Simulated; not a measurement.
# An extra electron or hole in a frame of ionic liquid ethylpyridinium triflate with water from 350 K (113 atoms), part 3 of 5

Aim: add and remove one electron in a frame of ionic liquid ethylpyridinium triflate with water from 350 K (113 atoms), with atoms held and relaxed, and read trapping energy and localisation.

Kohn-Sham DFT, PBEsol, PAW (set soft_2), plane waves.

The cell: 32 C, 4 N, 46 H, 15 O, 4 S and 12 F. The network of contacts between molecules at the start is that of the classical potential that made the cell. The Brillouin zone is sampled at Γ only, in a cell whose shortest periodic width is 11 Å. The liquid is relaxed first.

So far. Step 2 (Single point at the start): The r.m.s. force at the start is 1.1 eV/Å. Step 3 (Relaxation): The relaxation converged after 48 steps, 6.82 eV below its start, with a largest force component of 0.058 eV/Å.

## (5) An extra electron, atoms held

The electron count changes by one with the atoms held: a vertical process, on a uniform background, with spin and a narrow Fermi–Dirac smearing. Its energy against the neutral cell hangs on the program's zero of potential.

File input.yaml:

```yaml
crystal:
  lattice:
    - [10.77875, 0.0, 0.0]
    - [0.0, 10.77875, 0.0]
    - [0.0, 0.0, 10.77875]
  atoms:
    [... the 113 atom lines of step 4 ...]
total_charge: -1
kpoints:
  mp_grid: { grid: [1, 1, 1] }
hamiltonian:
  xc: pbesol
scf:
  occupations: { method: fermi_dirac, width: 0.01 }
  lower_state_search: "off"
output:
  forces: true
  stress: true
  populations: true
  dos:
    method: { smearing: { sigma: 0.08 } }
    de: 0.1
    projected: { site_lists: { C: [C], F: [F], H: [H], "N": ["N"], O: [O] } }
  eigenvalues: true
  write_density: true
  write_potential: true
  volumetric_format: npy
magnetization:
  spin_polarized: true
  initial_magnetization: 1
```

Command:

```bash
$ dft run input.yaml --threads 4 --pin off --max-ram 8192MiB --backend cpu --events-out ev --progress --plain --runs-dir out
```

Numbers of over 12 decimals in the logs are rounded to 6 here.

Output:

```text
[...]
Crystal: 113 atoms, lattice volume = 1252.291 Å³
Basis set: ecut = 420 eV, 24405 PW (Γ), exchange–correlation on 150×150×150 points (8 copies of the dense FFT grid, shifted against one another)
Bands: 310, of which v1, the nominal top of the filled ones, is band 197 counted from 1 (196 counted from 0)
Symmetry: 1 space group operations
[...]
k-points: 1
[... 18 lines on functional and potentials left out ...]
Starting moments: Σ|m| = 1 μB on 113 of 113 sites
[...]
SCF iter   1: F=—  HF=-31728.484232 eV  |F-HF|=—  |Δ(HF+E_count)|=         —  Δρ=5.84e-2 (↑5.83e-2 ↓5.84e-2)  dr2=1.59e2  dr2_m=6.95e-2  M=1.000 μB ∫|m|=1.026 μB  β_m=1.00  ethr=3.10e-3  ⟨swp⟩=5.0  Hψ=2560  notcnv=0  defer=158
[...]
spin=Collinear: Resta preconditioning applied to the charge; magnetization (m = ρ↑ − ρ↓) channel mixes plain (no charge-response kernel on spin).
SCF iter   2: F=—  HF=-31693.657744 eV  |F-HF|=—  |Δ(HF+E_count)|=         —  Δρ=3.50e-2 (↑3.50e-2 ↓3.44e-2)  dr2=5.47e1  dr2_m=1.25e-1  M=0.809 μB ∫|m|=0.982 μB  β_m=0.30  ethr=3.10e-3  ⟨swp⟩=2.0  Hψ=1098  notcnv=0  defer=212
[...]
SCF iter  15: F=—  HF=-31675.848802 eV  |F-HF|=—  |Δ(HF+E_count)|=   9.98e-2  Δρ=2.85e-3 (↑2.85e-3 ↓8.30e-4)  dr2=5.77e-1  dr2_m=1.27e-2  M=1.000 μB ∫|m|=1.171 μB  β_m=0.30  ethr=2.07e-4  ⟨swp⟩=1.5  Hψ=415  notcnv=0  defer=212
[...]
spin-set hold released at iteration 15 (site moments' squared step at or under half its running peak, from the soft ceiling on): the magnetisation degrees of freedom join the quasi-Newton model from the next iteration; the mixer history was flushed
SCF iter  16: F=—  HF=-31675.828163 eV  |F-HF|=—  |Δ(HF+E_count)|=   2.06e-2  Δρ=4.09e-3 (↑4.09e-3 ↓5.97e-4)  dr2=5.52e-1  dr2_m=5.15e-2  M=1.000 μB ∫|m|=1.190 μB  β_m=0.24  ethr=1.47e-4  ⟨swp⟩=2.0  Hψ=727  notcnv=0  defer=212
SCF iter  17: F=—  HF=-31675.804312 eV  |F-HF|=—  |Δ(HF+E_count)|=   2.39e-2  Δρ=4.91e-3 (↑4.91e-3 ↓5.13e-4)  dr2=9.51e-1  dr2_m=7.38e-2  M=0.998 μB ∫|m|=1.195 μB  β_m=0.19  ethr=1.41e-4  ⟨swp⟩=2.0  Hψ=415  notcnv=0  defer=212
[...]
SCF iter  34: F=-31675.788445 eV  HF=-31675.788445 eV  |F-HF|=3.56e-9  |Δ(HF+E_count)|=   1.58e-8  Δρ=4.19e-7 (↑4.19e-7 ↓1.93e-7)  dr2=5.33e-9  dr2_m=6.23e-10  M=1.000 μB ∫|m|=1.157 μB  β_m=0.51  ethr=2.54e-11  ⟨swp⟩=21.0  Hψ=5547  notcnv=0
SCF iter  35: F=-31675.788445 eV  HF=-31675.788445 eV  |F-HF|=2.71e-9  |Δ(HF+E_count)|=  2.62e-10  Δρ=2.87e-7 (↑2.87e-7 ↓9.69e-8)  dr2=3.55e-9  dr2_m=2.25e-10  M=1.000 μB ∫|m|=1.157 μB  ethr=1.36e-12  ⟨swp⟩=5.0  Hψ=2888  notcnv=0
SCF 1 converged in 35 iterations: F = -31675.788445 eV  dr2 = 3.55e-9
[...]
SCF converged after 35 iterations
Magnetization: 1.0000 μB (197.0000 up, 196.0000 down)
Absolute magnetization: 1.1572 μB (∫|ρ↑−ρ↓|, with the PAW one-centre terms)
[...]
Per-site moments (μB) at R_I (Å): [(0.000897302, 0.453493), (-0.000719198, 0.453605), (0.034482, 0.555347), (0.00939202, 0.452013), (0.000243394, 0.450280), [...]
Free energy (F): -31675.788445 eV
[...]
Internal energy: -31675.775973 eV  (E = F + TS)
E sigma→0 (E₀):  -31675.782209 eV
Entropy (-TS):   -0.012472 eV (-0.110 meV/atom)
Fermi energy:    3.132346 eV
[...]
Σ components = -31675.788445   (vs F -31675.788445, Δ=0.00e0)
--- Forces (eV/Å), atoms counted from 1 ---
  atom   1  C      0.06623440     0.02506372    -0.01102844
  atom   2  C     -0.16323634    -0.10721280     0.10934377
  atom   3  N      0.33801551     0.38306520    -0.28195867
  atom   4  C      0.06076236    -0.58312612     0.25569515
[...]
atom 113  H     -0.00690150    -0.04052975    -0.01186442
  max |Σ_I F_I| component: 2.16e-5 eV/Å
--- Stress (GPa, compression-positive) ---
        0.625264      -0.335155      -0.106008
       -0.335155       0.471633       0.100393
       -0.106010       0.100394       0.463939
  P = ⅓ Tr σ = 0.5203 GPa (5.203 kbar)
--- Band table (eV) ---
[...]
--- Löwdin populations: 113 sites ---
  site symbol       q [e]    m [muB]
     0      C      4.4788     0.0033
     1      C      4.1788    -0.0029
     2      N      4.9213     0.0620
[...]
112      H      0.6161     0.0000
  spilling = 0.014430 (of n_electrons = 393.000000)
```

Elapsed: 68 s, on 4 threads of Arm Neoverse V1, shared host; peak memory 2.3 GiB.

An extra electron, atoms held: the energy stands 2.99 eV above that of the reference, with a moment of 1.00 μB.

The levels nearest the highest filled one (over half full), pooled over k-points and spins:

```tsv
level less the highest filled one (eV)	occupation
-3.49	1
-3.47	1
-3.47	1
0	0.686
0.0157	0.314
0.0873	0
0.143	0
0.172	0
```

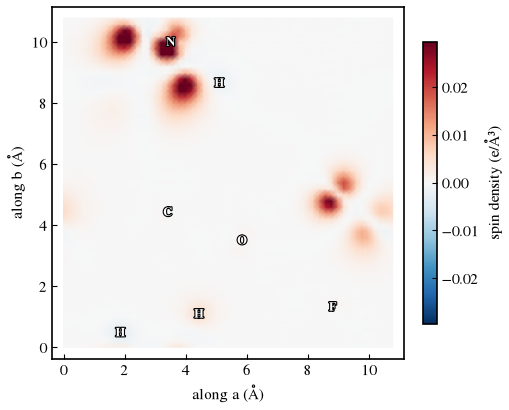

Spin density in the ab plane at fractional z = 0.001, with atoms of N and H and O and C and F within 0.2 Å of it. The map starts off the cell's origin, so that atoms lie inside it.

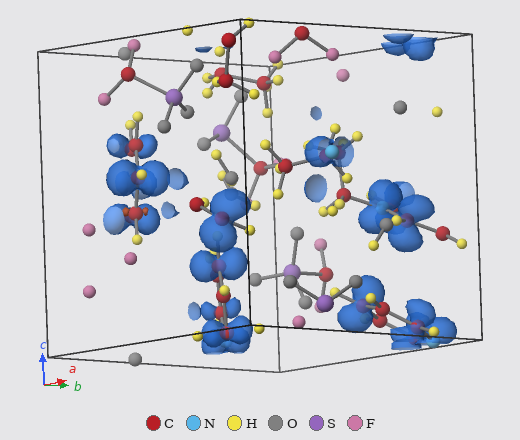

Surfaces of spin density = ±0.013 e/Å³, which hold about 50 % of the integral of its size. The two colours are the two signs. Bonds to atoms that aren't drawn are left out.

## (6) An extra electron, atoms relaxed

The atoms now respond to the charge; the energy gained comes from screening by the atoms, from trapping if the charge localises, and from any strain left in the reference.

input.yaml, the sections that differ from step 5:

```yaml
output:
  forces: true
relax:
  f_tol: 0.05
  max_steps: 90
# crystal, total_charge, kpoints, hamiltonian, scf, magnetization: as in step 5
```

Output:

```text
[...]
Crystal: 113 atoms, lattice volume = 1252.291 Å³
Basis set: ecut = 420 eV, 24405 PW (Γ), exchange–correlation on 150×150×150 points (8 copies of the dense FFT grid, shifted against one another)
Bands: 310, of which v1, the nominal top of the filled ones, is band 197 counted from 1 (196 counted from 0)
Symmetry: 1 space group operations
[...]
k-points: 1
[...]
Starting moments: Σ|m| = 1 μB on 113 of 113 sites
[...]
SCF iter   1: F=—  HF=-31728.484233 eV  |F-HF|=—  |Δ(HF+E_count)|=         —  Δρ=5.84e-2 (↑5.83e-2 ↓5.84e-2)  dr2=1.59e2  dr2_m=6.95e-2  M=1.000 μB ∫|m|=1.026 μB  β_m=1.00  ethr=3.10e-3  ⟨swp⟩=5.0  Hψ=2560  notcnv=0  defer=158
[...]
SCF iter   2: F=—  HF=-31693.657750 eV  |F-HF|=—  |Δ(HF+E_count)|=         —  Δρ=3.50e-2 (↑3.50e-2 ↓3.44e-2)  dr2=5.47e1  dr2_m=1.25e-1  M=0.809 μB ∫|m|=0.982 μB  β_m=0.30  ethr=3.10e-3  ⟨swp⟩=2.0  Hψ=1098  notcnv=0  defer=212
[...]
SCF iter  15: F=—  HF=-31675.848860 eV  |F-HF|=—  |Δ(HF+E_count)|=   9.98e-2  Δρ=2.86e-3 (↑2.86e-3 ↓8.30e-4)  dr2=5.79e-1  dr2_m=1.27e-2  M=1.000 μB ∫|m|=1.171 μB  β_m=0.30  ethr=2.07e-4  ⟨swp⟩=1.5  Hψ=415  notcnv=0  defer=212
[...]
SCF iter  17: F=—  HF=-31675.804917 eV  |F-HF|=—  |Δ(HF+E_count)|=   2.37e-2  Δρ=4.99e-3 (↑4.99e-3 ↓5.13e-4)  dr2=9.82e-1  dr2_m=7.60e-2  M=0.998 μB ∫|m|=1.196 μB  β_m=0.19  ethr=1.43e-4  ⟨swp⟩=2.0  Hψ=415  notcnv=0  defer=212
[...]
SCF iter  29: F=-31675.788429 eV  HF=-31675.788445 eV  |F-HF|=1.59e-5  |Δ(HF+E_count)|=   1.80e-5  Δρ=2.11e-5 (↑2.11e-5 ↓4.42e-6)  dr2=1.85e-5  dr2_m=1.23e-6  M=1.000 μB ∫|m|=1.157 μB  β_m=0.40  ethr=1.48e-8  ⟨swp⟩=2.0  Hψ=1257  notcnv=0
SCF iter  30: F=-31675.788444 eV  HF=-31675.788445 eV  |F-HF|=8.10e-7  |Δ(HF+E_count)|=   2.64e-7  Δρ=5.39e-6 (↑5.39e-6 ↓1.87e-6)  dr2=1.04e-6  dr2_m=1.04e-7  M=1.000 μB ∫|m|=1.157 μB  ethr=4.71e-9  ⟨swp⟩=1.0  Hψ=1036  notcnv=0
SCF 1 converged in 30 iterations: F = -31675.788444 eV  dr2 = 1.04e-6
[...]
relax step   1: F+E_penalty+E_count = -31675.78844429 eV  Δ(F+E_penalty+E_count) = +0.000e0 eV  max|allowed force component| = 6.527e-1 eV/Å  Δτ_max = 0.0000 Å  (30 SCF iters, dr2 threshold 6.25e-5 eV, accepted)
[... from here on, the SCF cycles and remarks between the steps are left out ...]
relax step   2: F+E_penalty+E_count = -31675.84637483 eV  Δ(F+E_penalty+E_count) = -5.793e-2 eV  max|allowed force component| = 3.514e-1 eV/Å  Δτ_max = 0.1057 Å  (15 SCF iters, dr2 threshold 2.66e-5 eV, accepted)
relax step   3: F+E_penalty+E_count = -31675.87300002 eV  Δ(F+E_penalty+E_count) = -2.663e-2 eV  max|allowed force component| = 1.429e-1 eV/Å  Δτ_max = 0.1113 Å  (14 SCF iters, dr2 threshold 7.72e-6 eV, accepted)
relax step   4: F+E_penalty+E_count = -31675.88332499 eV  Δ(F+E_penalty+E_count) = -1.032e-2 eV  max|allowed force component| = 1.258e-1 eV/Å  Δτ_max = 0.0832 Å  (13 SCF iters, dr2 threshold 3.38e-6 eV, accepted)
relax step   5: F+E_penalty+E_count = -31675.89123939 eV  Δ(F+E_penalty+E_count) = -7.914e-3 eV  max|allowed force component| = 1.067e-1 eV/Å  Δτ_max = 0.0904 Å  (16 SCF iters, dr2 threshold 2.62e-6 eV, accepted)
relax step   6: F+E_penalty+E_count = -31675.89548293 eV  Δ(F+E_penalty+E_count) = -4.244e-3 eV  max|allowed force component| = 6.327e-2 eV/Å  Δτ_max = 0.0640 Å  (13 SCF iters, dr2 threshold 8.19e-6 eV, accepted)
relax step   7: F+E_penalty+E_count = -31675.89977206 eV  Δ(F+E_penalty+E_count) = -4.289e-3 eV  max|allowed force component| = 5.322e-2 eV/Å  Δτ_max = 0.0895 Å  (18 SCF iters, accepted)
relax step   8: F+E_penalty+E_count = -31675.90323426 eV  Δ(F+E_penalty+E_count) = -3.462e-3 eV  max|allowed force component| = 6.978e-2 eV/Å  Δτ_max = 0.1249 Å  (16 SCF iters, accepted)
relax step   9: F+E_penalty+E_count = -31675.90557673 eV  Δ(F+E_penalty+E_count) = -2.342e-3 eV  max|allowed force component| = 6.249e-2 eV/Å  Δτ_max = 0.1227 Å  (12 SCF iters, dr2 threshold 3.45e-6 eV, accepted)
relax step  10: F+E_penalty+E_count = -31675.90868984 eV  Δ(F+E_penalty+E_count) = -3.113e-3 eV  max|allowed force component| = 6.690e-2 eV/Å  Δτ_max = 0.0391 Å  (10 SCF iters, dr2 threshold 3.13e-6 eV, accepted)
relax step  11: F+E_penalty+E_count = -31675.91085646 eV  Δ(F+E_penalty+E_count) = -2.167e-3 eV  max|allowed force component| = 6.675e-2 eV/Å  Δτ_max = 0.0406 Å  (10 SCF iters, dr2 threshold 3.59e-6 eV, accepted)
relax step  12: F+E_penalty+E_count = -31675.91239074 eV  Δ(F+E_penalty+E_count) = -1.534e-3 eV  max|allowed force component| = 5.973e-2 eV/Å  Δτ_max = 0.0431 Å  (10 SCF iters, dr2 threshold 4.44e-6 eV, accepted)
relax step  13: F+E_penalty+E_count = -31675.91331151 eV  Δ(F+E_penalty+E_count) = -9.208e-4 eV  max|allowed force component| = 3.458e-2 eV/Å  Δτ_max = 0.0350 Å  (10 SCF iters, dr2 threshold 2.86e-6 eV, accepted)
relax step  14: F+E_penalty+E_count = -31675.91331165 eV  Δ(F+E_penalty+E_count) = -1.373e-7 eV  max|allowed force component| = 3.459e-2 eV/Å  Δτ_max = 0.0000 Å  (4 SCF iters, accepted)
SCF converged after 4 iterations
Magnetization: 0.9999 μB (197.0000 up, 196.0000 down)
Absolute magnetization: 1.1552 μB (∫|ρ↑−ρ↓|, with the PAW one-centre terms)
[...]
Per-site moments (μB) at R_I (Å): [(0.0012123, 0.453439), (-0.000870451, 0.453601), (0.043562, 0.560280), (0.00927496, 0.451619), (0.0025589, 0.449976), [...]
Free energy (F): -31675.913312 eV
[...]
Internal energy: -31675.910835 eV  (E = F + TS)
E sigma→0 (E₀):  -31675.912073 eV
Entropy (-TS):   -0.002477 eV (-0.022 meV/atom)
Fermi energy:    2.951431 eV
[...]
Σ components = -31675.913312   (vs F -31675.913312, Δ=0.00e0)
--- Forces (eV/Å), atoms counted from 1 ---
  atom   1  C      0.00295081     0.00121003     0.00400785
  atom   2  C     -0.00163674     0.00042127    -0.00298504
  atom   3  N      0.00389649    -0.00456526     0.00497015
  atom   4  C      0.00705264    -0.00842724    -0.00124084
[...]
atom 113  H      0.00182536    -0.00141169    -0.00009386
  max |Σ_I F_I| component: 1.53e-4 eV/Å
--- Relaxed structure (14 steps of the walk, 14 accepted, 0 SCFs on fresh bases) ---
  F+E_penalty+E_count = -31675.91331165 eV   max|allowed force component| = 3.459e-2 eV/Å
  atoms:
    - { symbol: C, position: [0.861187, 0.043167, 0.809572] }
    - { symbol: C, position: [0.920074, 0.022082, 0.935589] }
    - { symbol: N, position: [0.847592, 0.934714, 0.010946] }
    - { symbol: C, position: [0.894326, 0.821059, 0.038832] }
[...]
- { symbol: H, position: [0.231144, 0.577521, 0.598041] }
```

The job ended after 5.8 min (4 threads; peak memory 2.3 GiB; 23 min of CPU time).

The relaxation converged after 14 steps, 0.125 eV below its start, with a largest force component of 0.035 eV/Å.

An extra electron, atoms relaxed: the energy stands 2.87 eV above that of the reference, with a moment of 1.00 μB.

(Continued in part 4 of 5.)

[Logs are printed without paths, hosts, clocks, repeated set-up lines and the standing remarks that a program may print on its own settings, such as how far it seeks lower states.]

[Hosts, paths, dates, database ids (printed as entryN), source tags and the programs' standing remarks are cut or masked in the printed files.]
